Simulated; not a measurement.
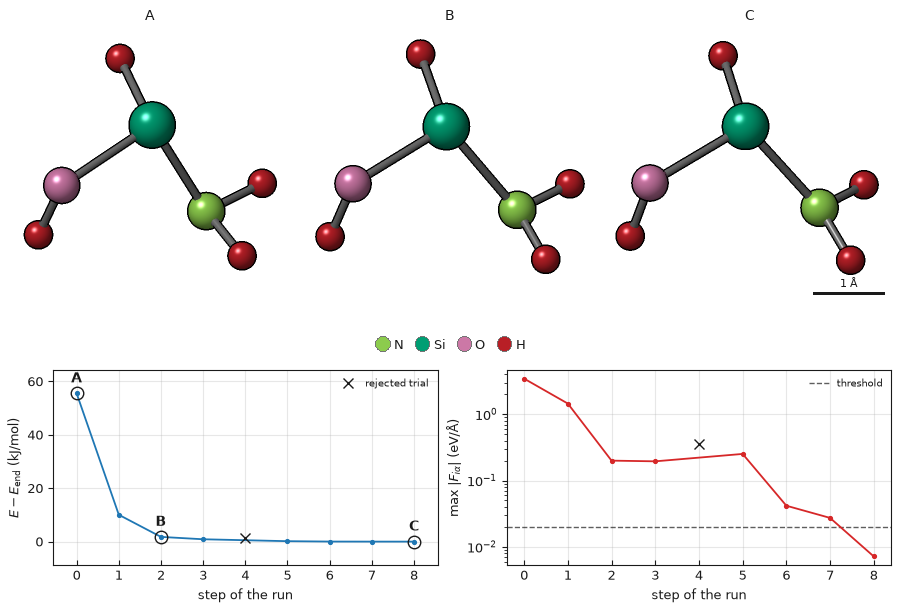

Frames of a relaxation of SiNH$_{4}$O (multiplicity 2), marked on the history of the run. Style: ball-and-stick. Shown at a tilt.

The run prepares the start of a later molecular dynamics calculation, from a guessed geometry.

The calculation used an electronic-structure code, UKS PBE0-D4/def2-SVP.

Input file:
```yaml
crystal:
  periodic: [false, false, false]
  atoms:
    - { symbol: "N", position_ang: [-0.6388, 0.3456, -0.6055] }
    - { symbol: Si, position_ang: [0.2197, 0.2214, 0.7987] }
    - { symbol: O, position_ang: [1.5074, -0.5866, 0.2115] }
    - { symbol: H, position_ang: [-0.2082, 1.1253, -1.2091] }
    - { symbol: H, position_ang: [-1.6267, 0.6945, -0.4085] }
    - { symbol: H, position_ang: [-0.5499, -0.6694, 1.6608] }
    - { symbol: H, position_ang: [1.3578, -1.1988, -0.4936] }
magnetization:
  spin_polarized: true
  initial_magnetization: 1
basis:
  gaussian: { orbitals: def2-SVP }
hamiltonian:
  xc: pbe0
  dispersion: d4
relax:
  f_tol: 0.02
  max_steps: 40
```

Launched with:
```bash
dft run input.yaml --threads 1 --pin off --max-ram 2048MiB --backend cpu --events-out ev --progress --plain --runs-dir out
```

Q: Describe the path.

A: After 7 accepted moves (8 points after the start) the energy has fallen by 55.5 kJ/mol. Largest force component: 3.4 eV/Å at the start, 0.0072 eV/Å at the end. The line search rejected the trial step at point 4 of the run, counted from 0. The atom that moves furthest after the best rigid fit is N1 (0.21 Å). By element the largest moves are N 0.21 Å, O 0.18 Å, H 0.17 Å, Si 0.10 Å. Near-neighbour distances that change, for instance: N1–Si2 1.651 → 1.736 Å, N1–H4 1.076 → 1.015 Å, N1–H5 1.066 → 1.015 Å, Si2–H6 1.459 → 1.508 Å. Among the angles between lasting bonds that change: Si2–N1–H4 108.9° → 120.5°, N1–Si2–O3 98.1° → 108.8°, Si2–N1–H5 110.5° → 118.7°. From step 0 to 2: N and H atoms move most (0.16 Å), energy −53.7 kJ/mol. From step 2 to 8: H5 moves most (0.11 Å), energy −1.77 kJ/mol.

| step | E − E(0), kJ/mol | largest force component, eV/Å | note |
| --- | --- | --- | --- |
| 0 | 0.00 | 3.4489 |  |
| 1 | -45.44 | 1.4501 |  |
| 2 | -53.72 | 0.1997 |  |
| 3 | -54.61 | 0.1949 |  |
| 4 | -54.12 | 0.3503 | rejected |
| 5 | -55.32 | 0.2521 |  |
| 6 | -55.46 | 0.0417 |  |
| 7 | -55.48 | 0.0273 |  |
| 8 | -55.49 | 0.0072 |  |

Timing: the PBE0-D4/def2-SVP relaxation behind this (7 atoms in its input) needed 24 s of wall time on one thread of AMD EPYC 7R43 (Zen 3), with a peak memory of 0.17 GiB. The host was shared, so the time is rough. The program was a development build.
